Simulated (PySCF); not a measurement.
## Electronic structure of C₃H₁₂N₂Si in real space

The calculation's input:

```
{"job": {"kind": "nmr", "xc": "PBE0", "basis": "pcSseg-1"}, "charge": 0, "multiplicity": 1}
C      2.729639     0.536443    -0.088770
C      1.526689    -0.239628     0.420953
C      0.390555    -0.314701    -0.594635
N     -0.776878    -1.036133    -0.141112
Si    -2.153072    -0.303872     0.599283
N     -2.776757     0.895025    -0.473810
H      3.144135     0.080438    -1.003070
H      2.458474     1.575712    -0.335703
H      3.537034     0.573596     0.657859
H      1.139791     0.218718     1.347633
H      1.828471    -1.266596     0.695270
H      0.069918     0.707288    -0.862351
H      0.773587    -0.758872    -1.533842
H     -0.621635    -2.024704     0.023148
H     -1.918005     0.465035     1.867878
H     -3.033739    -1.472838     0.931835
H     -3.101176     0.653231    -1.402865
H     -3.252864     1.710817    -0.108471
```

Run with:

```sh
OMP_NUM_THREADS=1 python probes_run.py task.json out
```

Geometry: PBE0-D3(BJ)/def2-SVP.

Computed with PBE0/pcSseg-1, SCF density, gas phase, non-relativistic (PySCF).

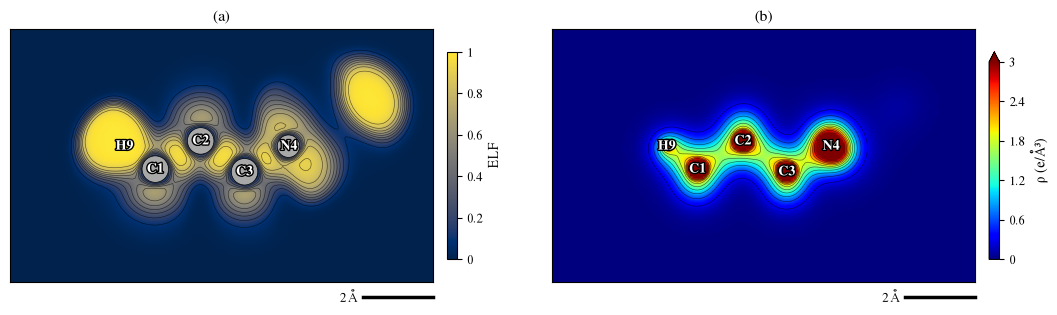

Figure 1. (a) ELF; (b) electron density on the plane of atoms C1, C2 and C3. Grey discs cover the atomic cores in the ELF map.

Describe what can be read from this map.

The plane passes through C, N and H nuclei.
C–N (1.45 Å): the density is about 1.9 e/Å³ at the midpoint; the ELF peaks at about 0.90 between the atoms (localised, covalent bonding).
C–C (1.52 Å): ρ is about 1.6 e/Å³ halfway; the ELF peaks at about 0.95 between the atoms; a shared electron pair.
C–H (1.10 Å): the density is about 1.9 e/Å³ at the midpoint; the ELF climbs to about 1 towards the hydrogen, as it does in any bond to H; a covalent bond by its length.
The ELF also peaks beside N4, away from the bonds: lone-pair regions.

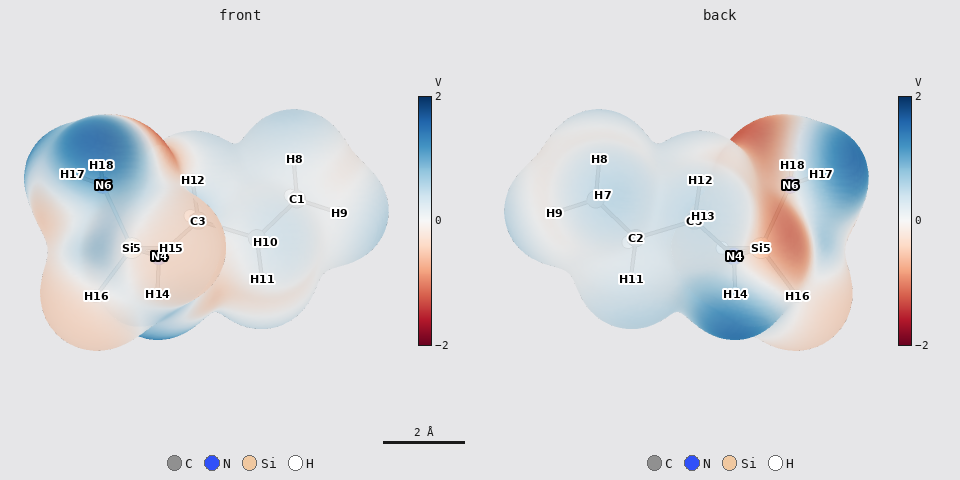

Figure 2. The molecular electrostatic potential painted on the density surface at 0.002 e/bohr³, seen from the front and from behind; red is negative and blue positive.

Describe the electrostatic potential map.

The most negative region (about −1.1 V, or −25 kcal/mol for a unit charge) lies over N6, the most positive (about +1.5 V, or +35 kcal/mol for a unit charge) over H14, H17 and H18. N6 is a likely acceptor of a hydrogen bond.

How polar is the molecule by this calculation?

Its dipole moment is 0.72 D.

Time and hardware: the PBE0/pcSseg-1 NMR shielding run behind this (18 atoms in its input) took 45 s (wall time) on one thread of Arm Neoverse N1, with a peak memory of 0.8 GiB. The host was shared with other jobs, which can slow a run.
